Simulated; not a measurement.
Run report: SiNH5, molecular dynamics (part 1 of 3)

System: SiNH5.
Method: RKS PBE0-D4/def2-SVP.

It belongs to a series of runs on one base structure; here: dynamics from the start. Figures and captions count atoms from 1; the log counts them from 0 in places.

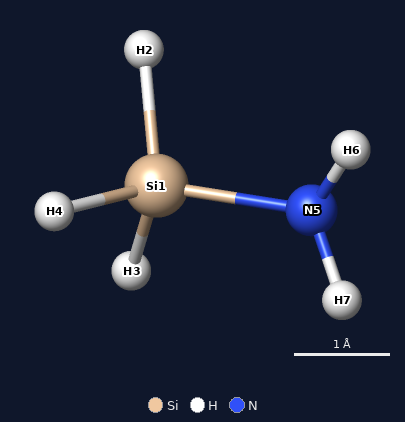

*The structure as given in the input (ball-and-stick view, seen at a tilt; atoms are numbered from 1 in the order of the input).*

Bond lengths as drawn: H–N 1.01 Å, H–Si 1.49 to 1.50 Å and N–Si 1.73 Å.

## Key numbers

```csv
quantity,value
outcome,finished
mean temperature over the second half,1843 K
trajectory,"250 steps, 125 fs"
ensemble,nvt_nose_hoover
temperature in the input,3000.0 K
time step,0.5 fs
potential energy (last step),−9438.6085 eV
mean-field energy (last step),−9438.5266 eV
largest force (length of the vector) (last step),5.154 eV/Å
hardware,"1 thread of Arm Neoverse V2, 24 GiB of memory available, shared host"
wall time,4.4 min
peak memory,0.1 GiB
```

## Notes

So short a trajectory is not equilibrated. The temperature stays far from the 3000 K of the thermostat over the second half: the run isn't equilibrated.

## The input
```yaml
crystal:
  periodic: [false, false, false]
  atoms:
    - { symbol: Si, position_ang: [-0.022246, -0.056575, -0.017402] }
    - { symbol: H, position_ang: [0.046248, -0.060025, 1.474971] }
    - { symbol: H, position_ang: [1.351033, 0.039809, -0.597852] }
    - { symbol: H, position_ang: [-0.757983, 1.190623, -0.421549] }
    - { symbol: "N", position_ang: [-0.715451, -1.56136, -0.523003] }
    - { symbol: H, position_ang: [-1.577072, -1.877382, -0.091466] }
    - { symbol: H, position_ang: [-0.706729, -1.80459, -1.5075] }
basis:
  gaussian: { orbitals: def2-SVP }
hamiltonian:
  xc: pbe0
  dispersion: d4
md:
  timestep: 0.5
  n_steps: 250
  ensemble: nvt_nose_hoover
  temperature: 3000.0
  initial_velocities: maxwell_boltzmann
  seed: 922854
```

Run as:
```bash
dft run input.yaml --threads 1 --pin off --max-ram 2048MiB --backend cpu --events-out ev --progress --plain --runs-dir out
```

## Output
```
Engine: dft, aarch64-unknown-linux-gnu
Functional definition: PBE0
  parameter a = 0.25
  parameter kappa = 0.804
  parameter beta = 0.06672455060314922
  exchange = (1 - a)*pbe_x(kappa = kappa, mu = beta*pi^2/3) + a*exact_x
  correlation = pbe_c(beta = beta)
607 factors; integrals over basis functions are off by at most 4.9e-4 eV
mean field evaluation 1: about -9436.1665 eV, gradient 4.7e1 eV
mean field evaluation 2: about -9431.0304 eV, gradient 6.5e1 eV
mean field evaluation 4: about -9440.5342 eV, gradient 6.6e-1 eV
mean field evaluation 8: about -9440.5363 eV, gradient 2.6e-3 eV
mean field -9440.53626812 eV, -346.9333088281 hartree, gradient 7.7e-5 eV, S^2 0.000000; 0 other end points of the search recorded, 0 dependent functions left out
the calculation of the forces begins
reference -9440.53629151 eV, -346.9333096876 hartree; 13, 13 occupied and 44, 44 virtual orbitals, 607 factors
md step     0: t =     0.00 fs  T =  3000.0 K  F+E_penalty+E_count = -9440.60551436 eV  E_kin = 1.938900 eV  conserved = -9438.66661438 eV  (20 SCF iters)
these checks for a lower state are left out or cut short: starts, cluster_reference, orbital_swaps, neighbouring_geometries, increment
607 factors; integrals over basis functions are off by at most 4.2e-4 eV
mean field evaluation 16: about -9440.4709 eV, gradient 1.6e-5 eV
mean field -9440.47089170 eV, -346.9309062890 hartree, gradient 1.7e-5 eV, S^2 0.000000; 0 other end points of the search recorded, 0 dependent functions left out
the calculation of the forces begins
reference -9440.47091469 eV, -346.9309071337 hartree; 13, 13 occupied and 44, 44 virtual orbitals, 607 factors
md step     1: t =     0.50 fs  T =  2899.4 K  F+E_penalty+E_count = -9440.54021621 eV  E_kin = 1.873894 eV  conserved = -9438.66632242 eV  (21 SCF iters, 3 dispersion substeps)
[... from here on the SCF iterations and repeated set-up lines of each step are left out, up to the last step ...]
md step     2: t =     1.00 fs  T =  2621.8 K  F+E_penalty+E_count = -9440.35753382 eV  E_kin = 1.694461 eV  conserved = -9438.66307692 eV  (21 SCF iters, 3 dispersion substeps)
md step     3: t =     1.50 fs  T =  2247.3 K  F+E_penalty+E_count = -9440.11041782 eV  E_kin = 1.452420 eV  conserved = -9438.65801542 eV  (21 SCF iters, 3 dispersion substeps)
md step     4: t =     2.00 fs  T =  1892.6 K  F+E_penalty+E_count = -9439.87703507 eV  E_kin = 1.223181 eV  conserved = -9438.65390013 eV  (21 SCF iters, 3 dispersion substeps)
md step     5: t =     2.50 fs  T =  1651.6 K  F+E_penalty+E_count = -9439.72020646 eV  E_kin = 1.067400 eV  conserved = -9438.65289708 eV  (22 SCF iters, 3 dispersion substeps)
md step     6: t =     3.00 fs  T =  1549.5 K  F+E_penalty+E_count = -9439.65604435 eV  E_kin = 1.001456 eV  conserved = -9438.65474263 eV  (21 SCF iters, 3 dispersion substeps)
md step     7: t =     3.50 fs  T =  1546.8 K  F+E_penalty+E_count = -9439.65702875 eV  E_kin = 0.999714 eV  conserved = -9438.65755472 eV  (21 SCF iters, 3 dispersion substeps)
md step     8: t =     4.00 fs  T =  1577.9 K  F+E_penalty+E_count = -9439.67916171 eV  E_kin = 1.019799 eV  conserved = -9438.65971399 eV  (21 SCF iters, 3 dispersion substeps)
md step     9: t =     4.50 fs  T =  1588.6 K  F+E_penalty+E_count = -9439.68681410 eV  E_kin = 1.026688 eV  conserved = -9438.66061421 eV  (21 SCF iters, 3 dispersion substeps)
md step    10: t =     5.00 fs  T =  1552.4 K  F+E_penalty+E_count = -9439.66305703 eV  E_kin = 1.003325 eV  conserved = -9438.66037883 eV  (22 SCF iters, 3 dispersion substeps)
md step    11: t =     5.50 fs  T =  1469.8 K  F+E_penalty+E_count = -9439.60853441 eV  E_kin = 0.949926 eV  conserved = -9438.65943222 eV  (22 SCF iters, 3 dispersion substeps)
md step    12: t =     6.00 fs  T =  1358.5 K  F+E_penalty+E_count = -9439.53523817 eV  E_kin = 0.878010 eV  conserved = -9438.65824128 eV  (22 SCF iters, 3 dispersion substeps)
md step    13: t =     6.50 fs  T =  1243.0 K  F+E_penalty+E_count = -9439.45935030 eV  E_kin = 0.803361 eV  conserved = -9438.65719967 eV  (21 SCF iters, 3 dispersion substeps)
md step    14: t =     7.00 fs  T =  1144.8 K  F+E_penalty+E_count = -9439.39507269 eV  E_kin = 0.739885 eV  conserved = -9438.65660161 eV  (22 SCF iters, 3 dispersion substeps)
md step    15: t =     7.50 fs  T =  1075.4 K  F+E_penalty+E_count = -9439.35005511 eV  E_kin = 0.695054 eV  conserved = -9438.65662612 eV  (22 SCF iters, 3 dispersion substeps)
md step    16: t =     8.00 fs  T =  1032.3 K  F+E_penalty+E_count = -9439.32264448 eV  E_kin = 0.667172 eV  conserved = -9438.65731983 eV  (22 SCF iters, 3 dispersion substeps)
md step    17: t =     8.50 fs  T =   997.8 K  F+E_penalty+E_count = -9439.30132176 eV  E_kin = 0.644885 eV  conserved = -9438.65852018 eV  (22 SCF iters, 3 dispersion substeps)
md step    18: t =     9.00 fs  T =   944.1 K  F+E_penalty+E_count = -9439.26757776 eV  E_kin = 0.610164 eV  conserved = -9438.65974392 eV  (22 SCF iters, 3 dispersion substeps)
md step    19: t =     9.50 fs  T =   845.3 K  F+E_penalty+E_count = -9439.20393695 eV  E_kin = 0.546347 eV  conserved = -9438.66016798 eV  (22 SCF iters, 3 dispersion substeps)
md step    20: t =    10.00 fs  T =   697.1 K  F+E_penalty+E_count = -9439.10669112 eV  E_kin = 0.450546 eV  conserved = -9438.65895390 eV  (22 SCF iters, 3 dispersion substeps)
md step    21: t =    10.50 fs  T =   532.9 K  F+E_penalty+E_count = -9438.99750917 eV  E_kin = 0.344436 eV  conserved = -9438.65608123 eV  (22 SCF iters, 3 dispersion substeps)
md step    22: t =    11.00 fs  T =   420.9 K  F+E_penalty+E_count = -9438.92190772 eV  E_kin = 0.272029 eV  conserved = -9438.65305403 eV  (22 SCF iters, 3 dispersion substeps)
md step    23: t =    11.50 fs  T =   429.0 K  F+E_penalty+E_count = -9438.92599941 eV  E_kin = 0.277249 eV  conserved = -9438.65208661 eV  (21 SCF iters, 3 dispersion substeps)
md step    24: t =    12.00 fs  T =   578.8 K  F+E_penalty+E_count = -9439.02446025 eV  E_kin = 0.374074 eV  conserved = -9438.65392841 eV  (21 SCF iters, 3 dispersion substeps)
md step    25: t =    12.50 fs  T =   830.2 K  F+E_penalty+E_count = -9439.18981432 eV  E_kin = 0.536584 eV  conserved = -9438.65707908 eV  (22 SCF iters, 3 dispersion substeps)
md step    26: t =    13.00 fs  T =  1111.7 K  F+E_penalty+E_count = -9439.37372054 eV  E_kin = 0.718488 eV  conserved = -9438.65952562 eV  (22 SCF iters, 3 dispersion substeps)
md step    27: t =    13.50 fs  T =  1363.5 K  F+E_penalty+E_count = -9439.53683917 eV  E_kin = 0.881238 eV  conserved = -9438.66048605 eV  (22 SCF iters, 3 dispersion substeps)
md step    28: t =    14.00 fs  T =  1558.3 K  F+E_penalty+E_count = -9439.66192393 eV  E_kin = 1.007146 eV  conserved = -9438.66038742 eV  (22 SCF iters, 3 dispersion substeps)
md step    29: t =    14.50 fs  T =  1694.7 K  F+E_penalty+E_count = -9439.74877505 eV  E_kin = 1.095258 eV  conserved = -9438.65995951 eV  (22 SCF iters, 3 dispersion substeps)
md step    30: t =    15.00 fs  T =  1781.8 K  F+E_penalty+E_count = -9439.80384286 eV  E_kin = 1.151564 eV  conserved = -9438.65963603 eV  (22 SCF iters, 3 dispersion substeps)
md step    31: t =    15.50 fs  T =  1829.5 K  F+E_penalty+E_count = -9439.83351663 eV  E_kin = 1.182397 eV  conserved = -9438.65945110 eV  (22 SCF iters, 3 dispersion substeps)
md step    32: t =    16.00 fs  T =  1846.1 K  F+E_penalty+E_count = -9439.84298296 eV  E_kin = 1.193143 eV  conserved = -9438.65918760 eV  (22 SCF iters, 3 dispersion substeps)
md step    33: t =    16.50 fs  T =  1842.0 K  F+E_penalty+E_count = -9439.83874499 eV  E_kin = 1.190504 eV  conserved = -9438.65863158 eV  (22 SCF iters, 3 dispersion substeps)
md step    34: t =    17.00 fs  T =  1833.0 K  F+E_penalty+E_count = -9439.83109568 eV  E_kin = 1.184684 eV  conserved = -9438.65786596 eV  (22 SCF iters, 3 dispersion substeps)
md step    35: t =    17.50 fs  T =  1837.5 K  F+E_penalty+E_count = -9439.83243665 eV  E_kin = 1.187582 eV  conserved = -9438.65739517 eV  (21 SCF iters, 3 dispersion substeps)
md step    36: t =    18.00 fs  T =  1865.8 K  F+E_penalty+E_count = -9439.85005575 eV  E_kin = 1.205894 eV  conserved = -9438.65782196 eV  (21 SCF iters, 3 dispersion substeps)
md step    37: t =    18.50 fs  T =  1909.1 K  F+E_penalty+E_count = -9439.87818751 eV  E_kin = 1.233852 eV  conserved = -9438.65916052 eV  (21 SCF iters, 3 dispersion substeps)
md step    38: t =    19.00 fs  T =  1940.9 K  F+E_penalty+E_count = -9439.89880446 eV  E_kin = 1.254401 eV  conserved = -9438.66044083 eV  (21 SCF iters, 3 dispersion substeps)
md step    39: t =    19.50 fs  T =  1938.5 K  F+E_penalty+E_count = -9439.89589376 eV  E_kin = 1.252853 eV  conserved = -9438.66032293 eV  (22 SCF iters, 3 dispersion substeps)
md step    40: t =    20.00 fs  T =  1909.1 K  F+E_penalty+E_count = -9439.87380668 eV  E_kin = 1.233827 eV  conserved = -9438.65851992 eV  (22 SCF iters, 3 dispersion substeps)
md step    41: t =    20.50 fs  T =  1892.2 K  F+E_penalty+E_count = -9439.85974650 eV  E_kin = 1.222952 eV  conserved = -9438.65660154 eV  (22 SCF iters, 3 dispersion substeps)
md step    42: t =    21.00 fs  T =  1926.2 K  F+E_penalty+E_count = -9439.88045277 eV  E_kin = 1.244876 eV  conserved = -9438.65667881 eV  (21 SCF iters, 3 dispersion substeps)
md step    43: t =    21.50 fs  T =  2005.2 K  F+E_penalty+E_count = -9439.93251353 eV  E_kin = 1.295987 eV  conserved = -9438.65898699 eV  (21 SCF iters, 3 dispersion substeps)
md step    44: t =    22.00 fs  T =  2075.7 K  F+E_penalty+E_count = -9439.97925994 eV  E_kin = 1.341526 eV  conserved = -9438.66162775 eV  (21 SCF iters, 3 dispersion substeps)
md step    45: t =    22.50 fs  T =  2074.0 K  F+E_penalty+E_count = -9439.97782922 eV  E_kin = 1.340457 eV  conserved = -9438.66274629 eV  (21 SCF iters, 3 dispersion substeps)
md step    46: t =    23.00 fs  T =  1967.8 K  F+E_penalty+E_count = -9439.90697835 eV  E_kin = 1.271819 eV  conserved = -9438.66199608 eV  (21 SCF iters, 3 dispersion substeps)
md step    47: t =    23.50 fs  T =  1767.1 K  F+E_penalty+E_count = -9439.77396782 eV  E_kin = 1.142057 eV  conserved = -9438.66012183 eV  (21 SCF iters, 3 dispersion substeps)
md step    48: t =    24.00 fs  T =  1510.2 K  F+E_penalty+E_count = -9439.60462708 eV  E_kin = 0.976055 eV  conserved = -9438.65801225 eV  (21 SCF iters, 3 dispersion substeps)
md step    49: t =    24.50 fs  T =  1244.4 K  F+E_penalty+E_count = -9439.42999227 eV  E_kin = 0.804255 eV  conserved = -9438.65623361 eV  (22 SCF iters, 3 dispersion substeps)
md step    50: t =    25.00 fs  T =  1011.1 K  F+E_penalty+E_count = -9439.27712796 eV  E_kin = 0.653489 eV  conserved = -9438.65502279 eV  (22 SCF iters, 3 dispersion substeps)
md step    51: t =    25.50 fs  T =   839.5 K  F+E_penalty+E_count = -9439.16488077 eV  E_kin = 0.542585 eV  conserved = -9438.65442765 eV  (22 SCF iters, 3 dispersion substeps)
md step    52: t =    26.00 fs  T =   744.3 K  F+E_penalty+E_count = -9439.10265444 eV  E_kin = 0.481014 eV  conserved = -9438.65443140 eV  (22 SCF iters, 3 dispersion substeps)
md step    53: t =    26.50 fs  T =   725.4 K  F+E_penalty+E_count = -9439.09043267 eV  E_kin = 0.468852 eV  conserved = -9438.65500282 eV  (22 SCF iters, 3 dispersion substeps)
md step    54: t =    27.00 fs  T =   769.5 K  F+E_penalty+E_count = -9439.11930726 eV  E_kin = 0.497315 eV  conserved = -9438.65607579 eV  (22 SCF iters, 3 dispersion substeps)
md step    55: t =    27.50 fs  T =   851.4 K  F+E_penalty+E_count = -9439.17286785 eV  E_kin = 0.550239 eV  conserved = -9438.65744942 eV  (22 SCF iters, 3 dispersion substeps)
md step    56: t =    28.00 fs  T =   940.6 K  F+E_penalty+E_count = -9439.23088701 eV  E_kin = 0.607895 eV  conserved = -9438.65864893 eV  (22 SCF iters, 3 dispersion substeps)
md step    57: t =    28.50 fs  T =  1013.1 K  F+E_penalty+E_count = -9439.27711493 eV  E_kin = 0.654789 eV  conserved = -9438.65891806 eV  (21 SCF iters, 3 dispersion substeps)
md step    58: t =    29.00 fs  T =  1068.6 K  F+E_penalty+E_count = -9439.31067038 eV  E_kin = 0.690614 eV  conserved = -9438.65766850 eV  (21 SCF iters, 3 dispersion substeps)
md step    59: t =    29.50 fs  T =  1140.1 K  F+E_penalty+E_count = -9439.35356844 eV  E_kin = 0.736865 eV  conserved = -9438.65542189 eV  (21 SCF iters, 3 dispersion substeps)
md step    60: t =    30.00 fs  T =  1279.3 K  F+E_penalty+E_count = -9439.44102611 eV  E_kin = 0.826810 eV  conserved = -9438.65417273 eV  (22 SCF iters, 3 dispersion substeps)
md step    61: t =    30.50 fs  T =  1512.1 K  F+E_penalty+E_count = -9439.59169022 eV  E_kin = 0.977298 eV  conserved = -9438.65580398 eV  (22 SCF iters, 3 dispersion substeps)
md step    62: t =    31.00 fs  T =  1802.0 K  F+E_penalty+E_count = -9439.78132079 eV  E_kin = 1.164644 eV  conserved = -9438.65984657 eV  (22 SCF iters, 3 dispersion substeps)
md step    63: t =    31.50 fs  T =  2060.0 K  F+E_penalty+E_count = -9439.94991023 eV  E_kin = 1.331381 eV  conserved = -9438.66377405 eV  (22 SCF iters, 3 dispersion substeps)
md step    64: t =    32.00 fs  T =  2197.5 K  F+E_penalty+E_count = -9440.03810777 eV  E_kin = 1.420244 eV  conserved = -9438.66542204 eV  (22 SCF iters, 3 dispersion substeps)
md step    65: t =    32.50 fs  T =  2174.7 K  F+E_penalty+E_count = -9440.01985543 eV  E_kin = 1.405496 eV  conserved = -9438.66431540 eV  (22 SCF iters, 3 dispersion substeps)
md step    66: t =    33.00 fs  T =  2014.4 K  F+E_penalty+E_count = -9439.91092595 eV  E_kin = 1.301938 eV  conserved = -9438.66126391 eV  (22 SCF iters, 3 dispersion substeps)
md step    67: t =    33.50 fs  T =  1785.9 K  F+E_penalty+E_count = -9439.75741697 eV  E_kin = 1.154229 eV  conserved = -9438.65759224 eV  (22 SCF iters, 3 dispersion substeps)
md step    68: t =    34.00 fs  T =  1573.9 K  F+E_penalty+E_count = -9439.61550933 eV  E_kin = 1.017198 eV  conserved = -9438.65462130 eV  (22 SCF iters, 3 dispersion substeps)
md step    69: t =    34.50 fs  T =  1448.2 K  F+E_penalty+E_count = -9439.53113329 eV  E_kin = 0.935956 eV  conserved = -9438.65322685 eV  (22 SCF iters, 3 dispersion substeps)
md step    70: t =    35.00 fs  T =  1442.9 K  F+E_penalty+E_count = -9439.52638857 eV  E_kin = 0.932575 eV  conserved = -9438.65355481 eV  (22 SCF iters, 3 dispersion substeps)
md step    71: t =    35.50 fs  T =  1552.1 K  F+E_penalty+E_count = -9439.59675016 eV  E_kin = 1.003109 eV  conserved = -9438.65516183 eV  (22 SCF iters, 3 dispersion substeps)
md step    72: t =    36.00 fs  T =  1737.8 K  F+E_penalty+E_count = -9439.71711988 eV  E_kin = 1.123168 eV  conserved = -9438.65745639 eV  (22 SCF iters, 3 dispersion substeps)
md step    73: t =    36.50 fs  T =  1944.2 K  F+E_penalty+E_count = -9439.85072550 eV  E_kin = 1.256509 eV  conserved = -9438.65996901 eV  (22 SCF iters, 3 dispersion substeps)
md step    74: t =    37.00 fs  T =  2108.9 K  F+E_penalty+E_count = -9439.95701339 eV  E_kin = 1.363011 eV  conserved = -9438.66225717 eV  (22 SCF iters, 3 dispersion substeps)
md step    75: t =    37.50 fs  T =  2176.9 K  F+E_penalty+E_count = -9439.99963790 eV  E_kin = 1.406921 eV  conserved = -9438.66364289 eV  (22 SCF iters, 3 dispersion substeps)
md step    76: t =    38.00 fs  T =  2116.9 K  F+E_penalty+E_count = -9439.95771723 eV  E_kin = 1.368128 eV  conserved = -9438.66321427 eV  (22 SCF iters, 3 dispersion substeps)
md step    77: t =    38.50 fs  T =  1942.0 K  F+E_penalty+E_count = -9439.83938958 eV  E_kin = 1.255100 eV  conserved = -9438.66048929 eV  (22 SCF iters, 3 dispersion substeps)
md step    78: t =    39.00 fs  T =  1716.4 K  F+E_penalty+E_count = -9439.68731802 eV  E_kin = 1.109336 eV  conserved = -9438.65652803 eV  (22 SCF iters, 3 dispersion substeps)
md step    79: t =    39.50 fs  T =  1528.2 K  F+E_penalty+E_count = -9439.56100895 eV  E_kin = 0.987693 eV  conserved = -9438.65396746 eV  (21 SCF iters, 3 dispersion substeps)
md step    80: t =    40.00 fs  T =  1432.4 K  F+E_penalty+E_count = -9439.49786636 eV  E_kin = 0.925746 eV  conserved = -9438.65472019 eV  (22 SCF iters, 3 dispersion substeps)
md step    81: t =    40.50 fs  T =  1412.3 K  F+E_penalty+E_count = -9439.48603143 eV  E_kin = 0.912746 eV  conserved = -9438.65778467 eV  (22 SCF iters, 3 dispersion substeps)
md step    82: t =    41.00 fs  T =  1399.6 K  F+E_penalty+E_count = -9439.47857982 eV  E_kin = 0.904541 eV  conserved = -9438.66044259 eV  (22 SCF iters, 3 dispersion substeps)
md step    83: t =    41.50 fs  T =  1330.8 K  F+E_penalty+E_count = -9439.43281387 eV  E_kin = 0.860076 eV  conserved = -9438.66101696 eV  (22 SCF iters, 3 dispersion substeps)
md step    84: t =    42.00 fs  T =  1186.3 K  F+E_penalty+E_count = -9439.33636595 eV  E_kin = 0.766734 eV  conserved = -9438.65966635 eV  (22 SCF iters, 3 dispersion substeps)
md step    85: t =    42.50 fs  T =   991.8 K  F+E_penalty+E_count = -9439.20684527 eV  E_kin = 0.641016 eV  conserved = -9438.65740649 eV  (22 SCF iters, 3 dispersion substeps)
md step    86: t =    43.00 fs  T =   797.1 K  F+E_penalty+E_count = -9439.07744664 eV  E_kin = 0.515153 eV  conserved = -9438.65515866 eV  (22 SCF iters, 3 dispersion substeps)
md step    87: t =    43.50 fs  T =   654.6 K  F+E_penalty+E_count = -9438.98261427 eV  E_kin = 0.423073 eV  conserved = -9438.65347117 eV  (22 SCF iters, 3 dispersion substeps)
md step    88: t =    44.00 fs  T =   605.2 K  F+E_penalty+E_count = -9438.94885055 eV  E_kin = 0.391109 eV  conserved = -9438.65261205 eV  (22 SCF iters, 3 dispersion substeps)
md step    89: t =    44.50 fs  T =   670.0 K  F+E_penalty+E_count = -9438.98986065 eV  E_kin = 0.432994 eV  conserved = -9438.65270903 eV  (22 SCF iters, 3 dispersion substeps)
md step    90: t =    45.00 fs  T =   847.0 K  F+E_penalty+E_count = -9439.10420667 eV  E_kin = 0.547413 eV  conserved = -9438.65381268 eV  (22 SCF iters, 3 dispersion substeps)
md step    91: t =    45.50 fs  T =  1110.0 K  F+E_penalty+E_count = -9439.27475122 eV  E_kin = 0.717418 eV  conserved = -9438.65589520 eV  (22 SCF iters, 3 dispersion substeps)
md step    92: t =    46.00 fs  T =  1410.0 K  F+E_penalty+E_count = -9439.46951378 eV  E_kin = 0.911310 eV  conserved = -9438.65878239 eV  (22 SCF iters, 3 dispersion substeps)
md step    93: t =    46.50 fs  T =  1680.0 K  F+E_penalty+E_count = -9439.64468204 eV  E_kin = 1.085805 eV  conserved = -9438.66195801 eV  (22 SCF iters, 3 dispersion substeps)
md step    94: t =    47.00 fs  T =  1849.2 K  F+E_penalty+E_count = -9439.75357505 eV  E_kin = 1.195163 eV  conserved = -9438.66438168 eV  (21 SCF iters, 3 dispersion substeps)
md step    95: t =    47.50 fs  T =  1869.0 K  F+E_penalty+E_count = -9439.76354405 eV  E_kin = 1.207915 eV  conserved = -9438.66467037 eV  (21 SCF iters, 3 dispersion substeps)
md step    96: t =    48.00 fs  T =  1742.7 K  F+E_penalty+E_count = -9439.67634464 eV  E_kin = 1.126339 eV  conserved = -9438.66205932 eV  (21 SCF iters, 3 dispersion substeps)
```
